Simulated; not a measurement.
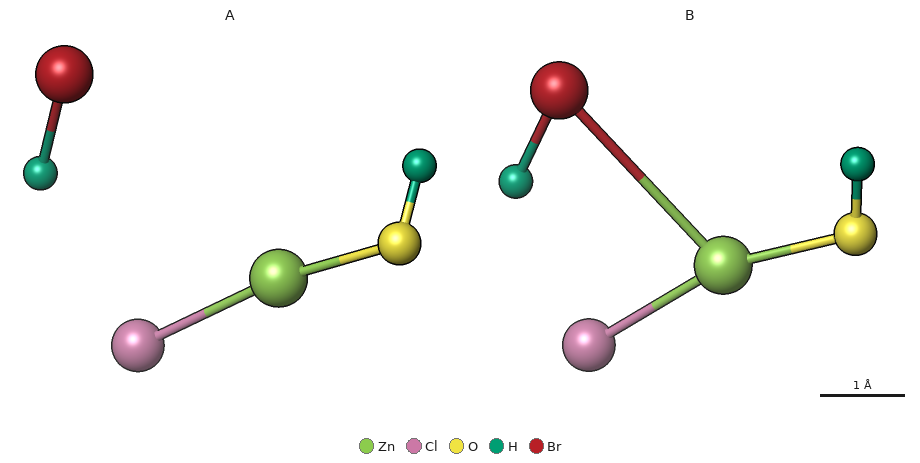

Two geometries of ZnH₂OBrCl, drawn at one scale. One is the start of a relaxation, the other its converged end. Style: ball-and-stick. Shown at a tilt.

Theory: RKS PBE0-D4/def2-SVP. Settings: no spin polarisation; force threshold 0.03 eV/Å; at most 50 steps.

Question: Which one is relaxed?

Answer: Structure B is the relaxed one. The run was meant to prepare an end point of a later path (reaction) calculation, from a guessed geometry; whether the relaxed structure still is that end point isn't judged here. The largest move after the best rigid fit is that of the Br atom, 0.47 Å. By element the largest moves are Br 0.47 Å, H 0.37 Å, O 0.28 Å, Zn 0.24 Å, Cl 0.14 Å. Among the contacts that change: Br–Zn 3.616 → 2.947 Å, Cl–Zn 2.206 → 2.147 Å, Br–H 1.502 → 1.446 Å, O–Zn 1.766 → 1.773 Å. Bond angles that change, for instance: Cl–Zn–O 171.9° → 163.3°. Over 7 accepted moves (8 points after the start) the energy falls by 18.3 kJ/mol. The largest force component goes from 1.2 to 0.0037 eV/Å. The line search rejected the trial step at point 3 of the run, counted from 0. The run took 29 s on 2 threads of Arm Neoverse V2, on a shared host, peak memory 0.26 GiB.

Limits of the set-up: the start holds two separate molecules, 2.6 Å apart at their closest, whose relative position is a soft coordinate.
